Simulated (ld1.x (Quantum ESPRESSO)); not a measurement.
**Run report: Lr, pseudopotential generation**

System: lawrencium (Lr, Z = 103), core [Xe] 4f14 5d10, reference valence 5f14 6s2 6p6 6d0 7s1 7p0 (an ion of charge +2), valence charge 25.
Method: ultrasoft potential, PBE, scalar-relativistic, made with ld1.x (Quantum ESPRESSO) 7.5.

Input file:
```
 &input
   title='Lr', zed=103., rel=1, dft='PBE', iswitch=3,
   config='[Rn] 5f14 6d0 7s1 7p0',
   nld=4, rlderiv=2.75, eminld=-8.0, emaxld=5.0, deld=0.04
 /
 &inputp
   pseudotype=3, tm=.true., lloc=-1, rcloc=1.85,
   nlcc=.false.,
   which_augfun='PSQ', rmatch_augfun=1.05,
   file_pseudopw='Lr.UPF', file_wfcaegen='ae.wfc', file_wfcncgen='nc.wfc', file_beta='beta', file_chi='chi', file_wfcusgen='us.wfc'
 /
8
6S  1  0   2.00   0.00  1.80  2.25  0.0
7S  2  0   1.00   0.00  1.80  2.25  0.0
6P  2  1   6.00   0.00  2.10  2.25  0.0
7P  3  1   0.00   0.00  2.10  2.25  0.0
6D  3  2   0.00   0.00  2.20  2.55  0.0
6D  3  2   0.00   1.10  2.20  2.55  0.0
5F  4  3  14.00   0.00  0.90  1.10  0.0
5F  4  3   0.00  -1.70  0.90  1.10  0.0
 &test
   configts(1)='5f14 6s2 6p6 6d0 7s1 7p0'
 /
```

Hardware: 1 CPU thread, shared host.

Launched with:
```bash
ld1.x < Lr.in > Lr.out
```

Log:
```
     Program LD1 v.7.5
     --------------------------- All-electron run ----------------------------

     Lr
     scalar relativistic calculation

     atomic number is103.00
     dft =PBE   lsd =0 sic =0 latt =0  beta=0.20 tr2=1.0E-14
     Exchange-correlation= PBE
                           (   1   4   3   4   0   0   0)
     mesh =1301 r(mesh) = 101.01520 a.u. xmin = -7.00 dx = 0.01250
     1 Ry =  13.60569312 eV, c = 137.03599908

     n l     nl                  e(Ry)          e(Ha)          e(eV)
     1 0     1S 1( 2.00)    -11345.7946     -5672.8973   -154367.3993
     2 0     2S 1( 2.00)     -2220.8694     -1110.4347    -30216.4670
     2 1     2P 1( 6.00)     -1752.4456      -876.2228    -23843.2377
     3 0     3S 1( 2.00)      -580.9166      -290.4583     -7903.7731
     3 1     3P 1( 6.00)      -454.3179      -227.1589     -6181.3098
     4 0     4S 1( 2.00)      -158.2025       -79.1013     -2152.4550
     4 1     4P 1( 6.00)      -117.1453       -58.5727     -1593.8431
     3 2     3D 1(10.00)      -364.7853      -182.3926     -4963.1564
     5 0     5S 1( 2.00)       -37.9391       -18.9695      -516.1871
     5 1     5P 1( 6.00)       -24.6804       -12.3402      -335.7943
     4 2     4D 1(10.00)       -83.0169       -41.5084     -1129.5021
     6 0     6S 1( 2.00)        -6.4393        -3.2197       -87.6114
     5 2     5D 1(10.00)       -12.8267        -6.4133      -174.5158
     4 3     4F 1(14.00)       -49.1779       -24.5890      -669.0996
     6 1     6P 1( 6.00)        -3.3934        -1.6967       -46.1702
     5 3     5F 1(14.00)        -2.0743        -1.0372       -28.2225
     6 2     6D 1( 0.00)        -1.1387        -0.5693       -15.4925
     7 0     7S 1( 1.00)        -1.3434        -0.6717       -18.2775
     7 1     7P 1( 0.00)        -0.8507        -0.4254       -11.5750

     final scf error:  8.2E-15 reached in  24 iterations

     Etot =  -75097.042179 Ry,  -37548.521090 Ha,-1021747.310338 eV

     Ekin =   94101.695221 Ry,   47050.847611 Ha, 1280318.787533 eV
     Encl = -195353.796879 Ry,  -97676.898439 Ha,-2657923.810745 eV
     Eh   =   27319.773865 Ry,   13659.886932 Ha,  371704.459394 eV
     Exc  =   -1164.714387 Ry,    -582.357193 Ha,  -15846.746520 eV

     normalization and overlap integrals

     s(1S/1S) =  1.000000  <r> =   0.0114  <r2> =    0.0002  r(max) =   0.0064
     s(2S/2S) =  1.000000  <r> =   0.0478  <r2> =    0.0027  r(max) =   0.0399
     s(2P/2P) =  1.000000  <r> =   0.0463  <r2> =    0.0026  r(max) =   0.0356
     s(3S/3S) =  1.000000  <r> =   0.1238  <r2> =    0.0176  r(max) =   0.1139
     s(3P/3P) =  1.000000  <r> =   0.1312  <r2> =    0.0200  r(max) =   0.1213
     s(4S/4S) =  1.000000  <r> =   0.2653  <r2> =    0.0794  r(max) =   0.2535
     s(4P/4P) =  1.000000  <r> =   0.2917  <r2> =    0.0966  r(max) =   0.2767
     s(3D/3D) =  1.000000  <r> =   0.1202  <r2> =    0.0169  r(max) =   0.0993
     s(5S/5S) =  1.000000  <r> =   0.5343  <r2> =    0.3191  r(max) =   0.5106
     s(5P/5P) =  1.000000  <r> =   0.6105  <r2> =    0.4183  r(max) =   0.5786
     s(4D/4D) =  1.000000  <r> =   0.3012  <r2> =    0.1042  r(max) =   0.2802
     s(6S/6S) =  1.000000  <r> =   1.1691  <r2> =    1.5275  r(max) =   1.0674
     s(5D/5D) =  1.000000  <r> =   0.7021  <r2> =    0.5596  r(max) =   0.6394
     s(4F/4F) =  1.000000  <r> =   0.2897  <r2> =    0.0972  r(max) =   0.2382
     s(6P/6P) =  1.000000  <r> =   1.4947  <r2> =    2.5161  r(max) =   1.3202
     s(5F/5F) =  1.000000  <r> =   0.9862  <r2> =    1.1812  r(max) =   0.7617
     s(6D/6D) =  1.000000  <r> =   2.4227  <r2> =    6.8065  r(max) =   1.9209
     s(7S/7S) =  1.000000  <r> =   2.9846  <r2> =    9.9383  r(max) =   2.6585
     s(7P/7P) =  1.000000  <r> =   3.9917  <r2> =   17.7536  r(max) =   3.5886

     ------------------------ End of All-electron run ------------------------

     --------------------- Generating US pseudopotential ---------------------

      Generating local potential from pseudized AE potential:
      Matching radius rcloc =   1.8500

      Local pseudo, rcloc= 1.850 Estimated cut-off energy=     7.00 Ry
      Wfc-us  6S rcutus= 2.260  Estimated cut-off energy=    11.47 Ry
      Wfc-us  7S rcutus= 2.260  Estimated cut-off energy=    23.35 Ry
      Wfc-us  6P rcutus= 2.260  Estimated cut-off energy=    16.71 Ry
      Wfc-us  7P rcutus= 2.260  Estimated cut-off energy=    30.73 Ry
      Wfc-us  6D rcutus= 2.561  Estimated cut-off energy=    17.48 Ry
      Wfc-us  6D rcutus= 2.561  Estimated cut-off energy=    30.76 Ry
      Wfc-us  5F rcutus= 1.094  Estimated cut-off energy=   131.39 Ry
      Wfc-us  5F rcutus= 1.094  Estimated cut-off energy=   132.81 Ry

     Q pseudized with Bessel functions
     Expected ecutrho=     545.6218 due to l1=  3   l2=  3

 %%%%%%%%%%%%%%%%%%%%%%%%%%%%%%%%%%%%%%%%%%%%%%%%%%%%%%%%%%%%%%%%%%%%%%%%%%%%%%
     Error in routine chargeps (1):
     negative rho
 %%%%%%%%%%%%%%%%%%%%%%%%%%%%%%%%%%%%%%%%%%%%%%%%%%%%%%%%%%%%%%%%%%%%%%%%%%%%%%

     stopping ...
```

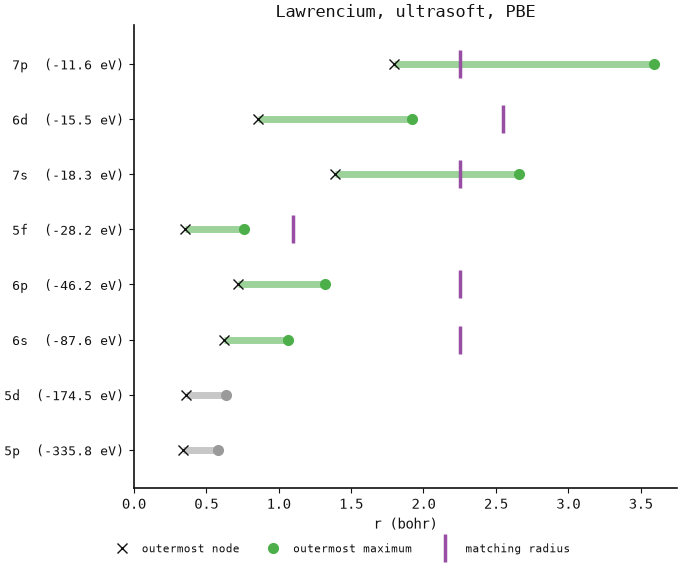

**Figure 1.** Outer shells of the all-electron reference atom: each bar runs from the outermost node (or the nucleus) to the outermost maximum of u(r); the tick is the radius chosen for the pseudo-wave. Shells without a tick have no pseudo-wave of their own. Levels, nodes and maxima are from ld1.x, scalar-relativistic.

- Radii against the shells: 6s: 2.25 bohr, outside the maximum; 6p: 2.25 bohr, outside the maximum; 5f: 1.10 bohr, outside the maximum; 7s: 2.25 bohr, between node and maximum; 6d: 2.55 bohr, outside the maximum; 7p: 2.25 bohr, between node and maximum.

Outcome:

```tsv
quantity	value
outcome	ended with an error
```

Diagnosis:

The generator stopped with the message “chargeps: negative rho”. In words: the spherical valence density built from the smooth waves and the augmentation charge turned negative at some radius.

Cost: the calculation behind this lasted 0.2 s of wall time on one thread (processor not recorded).
